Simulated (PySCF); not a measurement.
## C2H6Cu: EPR calculation

C2H6Cu, multiplicity 2, SMILES [CH3][Cu][CH3], computed with UKS PBE, IGLO-III on C, def2-TZVP-core on Cu, pcH-1 on H, non-relativistic, mean-field spin-orbit, GIAO (PySCF 2.14.0).

The run did not end well.

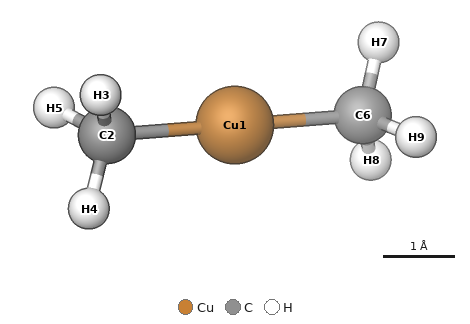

**Figure 1.** The input geometry (ball-and-stick view, seen at a tilt; atoms are numbered from 1 in the order of the input). Sticks mark near contacts.

## Input
```
{"job": {"kind": "epr", "xc": "PBE"}, "charge": 0, "multiplicity": 2}
Cu     0.000087    -0.000914     0.000003
C     -0.004660    -0.014020     1.976656
H     -0.442855     0.913066     2.381189
H      1.019074    -0.102649     2.375750
H     -0.591391    -0.860508     2.369638
C      0.004688     0.013996    -1.976627
H     -1.022710     0.018045    -2.376150
H      0.518055    -0.873371    -2.381860
H      0.519702     0.906375    -2.368588
```

The first line tells a small driver script what to run in PySCF; the rest is the geometry in Å.

Run on 1 CPU thread, shared host.

## What the program printed
```
UKS, coarse grid
  cycle   1  E = -1713.46063354  |g| = 5.88e+00
  cycle   2  E = -1689.78461654  |g| = 1.18e+01
  cycle   3  E = -1717.86430387  |g| = 3.66e+00
  cycle   4  E = -1719.13534327  |g| = 1.34e+00
  cycle   5  E = -1719.21429429  |g| = 1.55e+00
  cycle   6  E = -1719.91091672  |g| = 3.99e-01
  cycle   7  E = -1719.92097585  |g| = 3.39e-01
  cycle   8  E = -1719.93470054  |g| = 3.30e-01
  cycle   9  E = -1719.92474530  |g| = 3.59e-01
  cycle  10  E = -1719.92047729  |g| = 3.97e-01
[... 200 cycles left out ...]
  cycle 111  E = -1719.96291602  |g| = 2.49e-03
  cycle 112  E = -1719.96291659  |g| = 2.02e-03
  cycle 113  E = -1719.96291703  |g| = 1.60e-03
  cycle 114  E = -1719.96291625  |g| = 2.40e-03
  cycle 115  E = -1719.96291627  |g| = 2.38e-03
  cycle 116  E = -1719.96291490  |g| = 3.34e-03
  cycle 117  E = -1719.96291363  |g| = 3.99e-03
  cycle 118  E = -1719.96291386  |g| = 3.83e-03
  cycle 119  E = -1719.96291502  |g| = 3.13e-03
  cycle 120  E = -1719.96291588  |g| = 2.56e-03
E = -1719.96291588 Eh   <S^2> = 0.7525 (exact 0.7500)
```

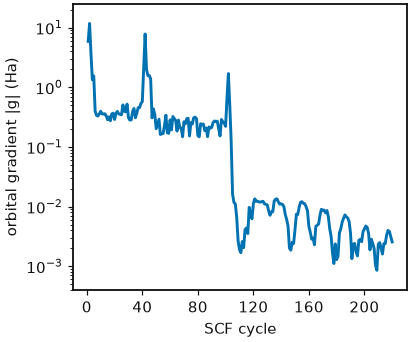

**Figure 2.** Convergence of the self-consistent field: orbital gradient |g| against the SCF cycle. All cycles printed in the log are drawn one after another.

## What the run reported

| quantity | value |
| --- | --- |
| outcome | not converged |
| total energy | −1719.962916 hartree |
| ⟨S²⟩ | 0.753 |
| wall time | 77 s |
| peak memory | 0.84 GiB |

## What went wrong

The run did not converge. At least one of its steps failed, so the values that rest on that step are not results.
